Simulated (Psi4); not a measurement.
**C3H8O2 (2-methoxyethanol) at PBE/def2-SVP**

Aim: the energy change on altering one bond length of C3H8O2 (2-methoxyethanol) at PBE/def2-SVP, from 2 runs. 

The calculation is run with Psi4 1.11.

5 further runs of the same task are left out: 4 that didn't finish, 1 set aside as unsound or not needed.

**1. The structure to begin with**

C3H8O2: 13 atoms, total charge 0, spin state singlet. SMILES: `COCCO`. Geometry: relaxed at PBE0-D4/def2-TZVP. This is a higher conformer, about 14 kJ/mol above the lowest found by a separate search.

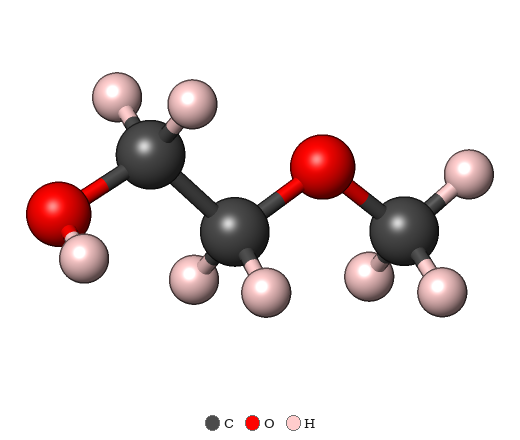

The structure, seen from a chosen angle (carbon dark grey, oxygen red, hydrogen pink).

**2. Energy and forces at PBE/def2-SVP**

job.inp reads:

```
memory 1600 mb

molecule m {
  0 1
  C
  O 1 R2
  C 2 R3 1 A3
  C 3 R4 2 A4 1 D4
  O 4 R5 3 A5 2 D5
  H 1 R6 2 A6 3 D6
  H 1 R7 6 A7 2 D7
  H 1 R8 6 A8 7 D8
  H 3 R9 2 A9 1 D9
  H 3 R10 9 A10 2 D10
  H 4 R11 5 A11 3 D11
  H 4 R12 11 A12 5 D12
  H 5 R13 4 A13 12 D13

  R2 = 1.400049
  R3 = 1.399954
  A3 = 112.63622
  R4 = 1.514217
  A4 = 108.44313
  D4 = -178.87263
  R5 = 1.409746
  A5 = 111.71707
  D5 = 179.50593
  R6 = 1.090147
  A6 = 107.64501
  D6 = 179.99089
  R7 = 1.099145
  A7 = 108.89326
  D7 = -120.99985
  R8 = 1.098808
  A8 = 108.93615
  D8 = -117.92776
  R9 = 1.104171
  A9 = 110.4672
  D9 = 60.63253
  R10 = 1.100425
  A10 = 107.23892
  D10 = 121.27022
  R11 = 1.097424
  A11 = 112.00258
  D11 = -123.14396
  R12 = 1.091579
  A12 = 107.50637
  D12 = 116.77974
  R13 = 0.960426
  A13 = 108.54083
  D13 = -172.64771
  symmetry c1
}

set basis def2-SVP
set reference rks
set puream true
set e_convergence 1e-09
set d_convergence 1e-08
set scf_type pk
set dft_radial_points 99
set dft_spherical_points 590

e_tot, wfn = gradient("pbe", return_wfn=True)
print_variables()
```

Run with:

```bash
$ psi4 -i job.inp -o job.out -n 1
```

job.out:

```text
[...]
  Running in c1 symmetry.
[...]
  Nuclear repulsion =  189.566264276622292
[...]
  Multiplicity = 1
[...]
  Nalpha       = 21
  Nbeta        = 21
[...]
    Number of basis functions: 110
[...]
   @RKS iter   1:  -268.58225607926056   -3.95409e-02   8.38040e-03 ADIIS/DIIS
[...]
   @RKS iter  12:  -269.01908642563194   -2.55795e-12   3.69649e-09 DIIS
[...]
    Orbital Energies [Eh]
    ---------------------
    Doubly Occupied:
       1A    -18.760011     2A    -18.750375     3A     -9.936227
       4A     -9.934366     5A     -9.932079     6A     -0.945356
       7A     -0.920037     8A     -0.679039     9A     -0.597694
      10A     -0.546908    11A     -0.464572    12A     -0.442851
      13A     -0.428493    14A     -0.401513    15A     -0.378773
      16A     -0.348406    17A     -0.330627    18A     -0.279264
      19A     -0.271344    20A     -0.219513    21A     -0.210542
[...]
  @RKS Final Energy:  -269.01908642563194
   => Energetics <=
    Nuclear Repulsion Energy =            189.5662642766222916
    One-Electron Energy =                -741.8166218806928782
    Two-Electron Energy =                 319.3537165850838733
    DFT Exchange-Correlation Energy =     -36.1224454066452552
    Empirical Dispersion Energy =           0.0000000000000000
    VV10 Nonlocal Energy =                  0.0000000000000000
    Total Energy =                       -269.0190864256319401
[...]
 Multipole Moments:
 ------------------------------------------------------------------------------------
     Multipole            Electronic (a.u.)      Nuclear  (a.u.)        Total (a.u.)
 ------------------------------------------------------------------------------------
 L = 1.  Multiply by 2.5417464519 to convert [e a0] to [Debye]
 Dipole X            :         -0.2237514            0.6920822            0.4683308
 Dipole Y            :         -0.4192090            0.2562813           -0.1629276
 Dipole Z            :          3.0995296           -3.6533698           -0.5538402
 Magnitude           :                                                    0.7433829
[...]
  -Total Gradient:
     Atom            X                  Y                   Z
    ------   -----------------  -----------------  -----------------
       1       -0.000028422999    -0.001041526335    -0.009187998254
       2        0.000023659737    -0.006451223360    -0.001880810657
       3        0.000439154754    -0.009704296551    -0.002660665738
       4       -0.002792891954     0.012485283549    -0.000538172835
       5        0.014134425825     0.000456049263    -0.006037181633
       6        0.000004258233    -0.010836439387     0.004540339260
       7       -0.009120803522     0.005338760370     0.006066035513
       8        0.009103817589     0.005386134334     0.006027310294
       9       -0.009026825244     0.007218000348     0.002786183951
      10        0.008650755997     0.007654268295     0.003066970298
      11       -0.008588211007    -0.008764813031    -0.002515811394
      12        0.009373503104    -0.006479805853    -0.002699428261
[...]
```

Run time: 56 s. Hardware: 1 thread of Intel Xeon Platinum 8275CL at 3.00GHz (Skylake/Cascade Lake), shared host; peak memory 0.57 GiB.

**3. The distorted shape at the same level**

c3h8o2.in reads:

```
memory 1.6 GB

molecule system {
  0 1
  C      2.96563602     3.11800275     2.69215864
  O      0.43737144     2.60116266     2.10861121
  C      0.04535343    -0.39438584    -0.46430571
  C     -2.73991391    -0.76326038    -1.00665711
  O     -3.15244112    -2.73953596    -2.74482720
  H      2.99020246     4.68590852     4.02819501
  H      3.89594820     1.47772048     3.56294444
  H      4.04296889     3.65695264     1.00085376
  H      0.85283340    -2.14748477     0.32843440
  H      1.05597896     0.00264562    -2.23781368
  H     -3.75412992    -1.07185266     0.77573257
  H     -3.50487504     0.94807560    -1.86761633
  H     -2.69815096    -4.30838659    -1.95340990
  units bohr
  symmetry c1
}

set puream true
set e_convergence 1e-09
set d_convergence 1e-08
set scf_type pk
set dft_radial_points 99
set dft_spherical_points 590

result, w = gradient("pbe/def2-SVP", return_wfn=True)
```

Run with:

```bash
$ psi4 -i c3h8o2.in -o c3h8o2.out -n 1
```

c3h8o2.out, cut to the lines that bear on the results:

```text
[...]
  Running in c1 symmetry.
[...]
  Nuclear repulsion =  173.488853217172931
[...]
  Multiplicity = 1
[...]
  Nalpha       = 21
  Nbeta        = 21
[...]
    Number of basis functions: 110
[...]
   @RKS iter   1:  -268.51537336086255   -4.44109e-01   8.15694e-03 ADIIS/DIIS
[...]
   @RKS iter  13:  -268.93105260300274   -1.64846e-12   2.52050e-09 DIIS
[...]
    Orbital Energies [Eh]
    ---------------------
    Doubly Occupied:
       1A    -18.774000     2A    -18.746735     3A     -9.957559
       4A     -9.948693     5A     -9.919182     6A     -0.941656
       7A     -0.853109     8A     -0.678034     9A     -0.568376
      10A     -0.559699    11A     -0.469515    12A     -0.418276
      13A     -0.392997    14A     -0.371711    15A     -0.370692
      16A     -0.349764    17A     -0.338751    18A     -0.292487
      19A     -0.249221    20A     -0.230647    21A     -0.183190
[...]
  @RKS Final Energy:  -268.93105260300274
   => Energetics <=
    Nuclear Repulsion Energy =            173.4888532171729310
    One-Electron Energy =                -709.9302307909922547
    Two-Electron Energy =                 303.4521797151324449
    DFT Exchange-Correlation Energy =     -35.9418547443159042
    Empirical Dispersion Energy =           0.0000000000000000
    VV10 Nonlocal Energy =                  0.0000000000000000
    Total Energy =                       -268.9310526030027404
[...]
 Multipole Moments:
[...]
  -Total Gradient:
     Atom            X                  Y                   Z
    ------   -----------------  -----------------  -----------------
       1        0.016790013454     0.023255194459     0.020571200903
       2        0.014152597161     0.041492375173     0.035907395324
       3       -0.000173233331    -0.018001621016    -0.015268943434
       4       -0.001814109348    -0.010918381468    -0.012838802386
       5       -0.003080253690    -0.008492840230     0.012371751602
       6        0.002065884044    -0.012189472121    -0.010217098240
       7       -0.010227875408     0.006007454864    -0.007996973145
       8       -0.011028709748    -0.006341175021     0.006617507949
       9       -0.006523400807    -0.004497621565    -0.015187784560
      10       -0.008014312235    -0.014497734364    -0.001151168864
      11        0.006330828539     0.000513051677    -0.009520082802
      12        0.005078170637    -0.009045019747     0.004038047444
[...]
```

Wall time 56 s (1 thread of Intel Xeon Platinum 8275CL at 3.00GHz (Skylake/Cascade Lake), shared host); peak memory 0.57 GiB.

**4. What came out**

At PBE/def2-SVP:

| quantity | value |
| --- | --- |
| first shape: total energy | -269.01909 Eh |
| first shape: dipole moment | 1.89 D |
| first shape: HOMO energy | -5.73 eV |
| first shape: LUMO energy | 0.73 eV |
| first shape: HOMO–LUMO gap | 6.46 eV |
| first shape: largest force on an atom | 0.791 eV/Å |
| distorted shape: total energy | -268.93105 Eh |
| distorted shape: dipole moment | 2.16 D |
| distorted shape: HOMO energy | -4.98 eV |
| distorted shape: LUMO energy | -2.96 eV |
| distorted shape: HOMO–LUMO gap | 2.02 eV |
| distorted shape: largest force on an atom | 2.914 eV/Å |
| energy change with the O2–C3 bond stretched from 1.400 to 2.100 Å | 2.396 eV |

One bond (distorted shape) is far stretched, which a spin-restricted single reference describes badly; a broken-symmetry solution may lie lower. With the O2–C3 bond stretched from 1.400 to 2.100 Å the energy rises by 2.40 eV (231 kJ/mol). The first shape isn't relaxed at this level, so the change isn't measured from a minimum. A restricted reference can't describe the breaking bond well at this length. The largest force (first shape) is 0.79 eV/Å: the shape isn't a stationary point for this species at this level.
